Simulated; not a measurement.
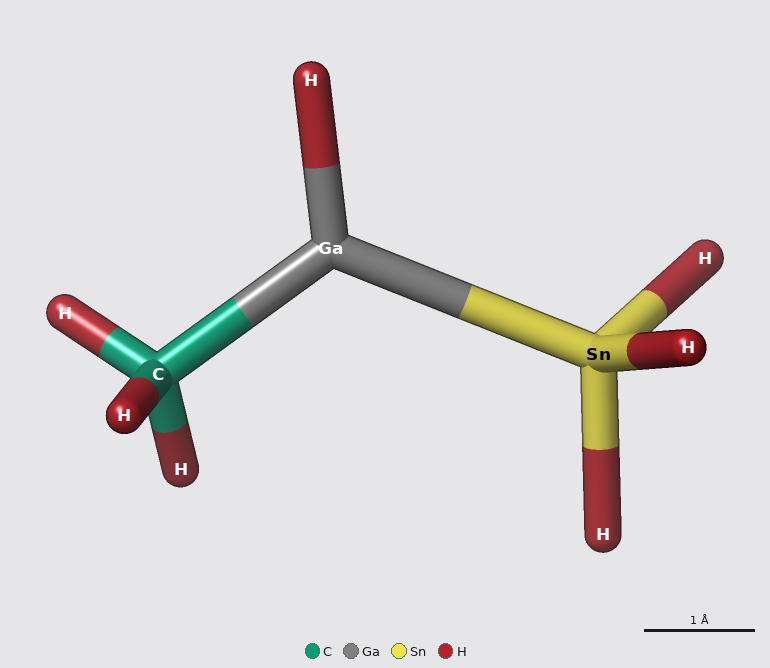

The picture shows the input geometry.

Input file:

```yaml
crystal:
  periodic: [false, false, false]
  atoms:
    - {symbol: C, position_ang: [-1.532400, 0.942855, -0.919826]}
    - {symbol: Ga, position_ang: [0.377331, 0.694606, -0.508369]}
    - {symbol: Sn, position_ang: [1.196519, -1.235105, 1.071743]}
    - {symbol: H, position_ang: [-1.676630, 1.378865, -1.910068]}
    - {symbol: H, position_ang: [-2.093551, 0.010669, -0.845992]}
    - {symbol: H, position_ang: [-1.952710, 1.641497, -0.188024]}
    - {symbol: H, position_ang: [1.447992, 1.690074, -1.101865]}
    - {symbol: H, position_ang: [2.423518, -2.187733, 0.348950]}
    - {symbol: H, position_ang: [1.864244, -0.621925, 2.526278]}
    - {symbol: H, position_ang: [-0.054324, -2.313793, 1.527164]}
basis:
  gaussian: {orbitals: def2-SVP}
hamiltonian: {xc: {name: r2SCAN}, dispersion: d3bj}
md: {timestep: 1 fs, n_steps: 50, ensemble: nve, temperature: 300, initial_velocities: maxwell_boltzmann, seed: 215}
```

Command:

```sh
dft run in.yaml --threads 4 --pin off --events-out ev --progress --plain --max-ram 10444MiB
```

Output (its end):

```
mean field -59353.46613769 eV, -2181.1996493358 hartree, gradient 1.4e-5 eV, S^2 0.000000; 1 other end points of the search recorded, 0 dependent functions left out
the calculation of the forces begins
reference -59353.46615123 eV, -2181.1996498333 hartree; 33, 33 occupied and 74, 74 virtual orbitals, 1210 factors
md step    50: t =    50.00 fs  T =   161.1 K  F+E_penalty+E_count = -59353.51687275 eV  E_kin = 0.166631 eV  conserved = -59353.35024163 eV  (27 SCF iters)
Total energy: -59353.51688628 eV, -2181.2015143122 hartree
Atom 0 at    -1.518856     0.930665    -0.826111 Å, force    -0.465545    -0.645870    -0.510929 eV/Å
Atom 1 at     0.397640     0.674534    -0.521408 Å, force     0.374446     0.593498    -0.490146 eV/Å
Atom 2 at     1.183750    -1.219103     1.070475 Å, force     0.516031     0.359489    -0.355295 eV/Å
Atom 3 at    -1.744918     1.772041    -1.527282 Å, force     0.001825    -0.242551     0.726702 eV/Å
Atom 4 at    -1.899913    -0.006109    -1.348519 Å, force     0.220015     0.720440     0.662797 eV/Å
Atom 5 at    -2.002571     0.997617     0.184714 Å, force    -0.055283     0.127910    -0.811823 eV/Å
Atom 6 at     1.405410     1.649778    -1.336390 Å, force    -0.228454    -0.427249     0.368412 eV/Å
Atom 7 at     2.467129    -2.074510     0.324330 Å, force     0.162558    -0.009296     0.080862 eV/Å
Atom 8 at     1.636465    -0.719241     2.624128 Å, force     0.235060     0.160880     0.235463 eV/Å
Atom 9 at     0.034601    -2.372837     1.369981 Å, force    -0.760653    -0.637250     0.093955 eV/Å
Dipole moment:    -0.203688     0.111539    -0.076806 e Å
```

The calculation finished and met its thresholds.

The calculation behind this (10 atoms in its input) took 47 s of wall time on 4 threads of Intel Xeon 6975P-C. The host was shared, so the time is rough. The program was a development build.
